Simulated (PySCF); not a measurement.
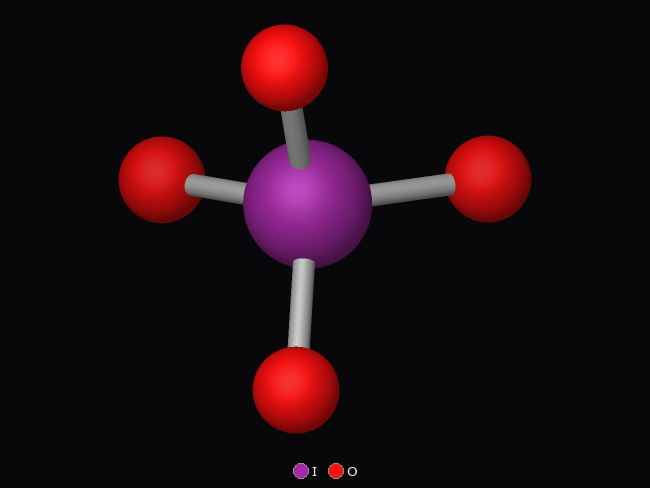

State: charge −1, singlet. Computed geometry: PBE0/def2-SVPD with core potentials optimisation. Method: RKS-based PBE0, I def2-SVPD with ECP28, O def2-SVPD; scalar-relativistic core potentials; density fitting (PySCF 2.14.0).

Estimate the HOMO energy (Kohn–Sham orbital).

Answer. −4.14 eV.

Estimate the mean static polarisability.

Answer. 59.6 bohr³.

Time and hardware: the PySCF run behind this (5 atoms in its input) took 16 s (wall time) on 4 threads (processor not recorded).
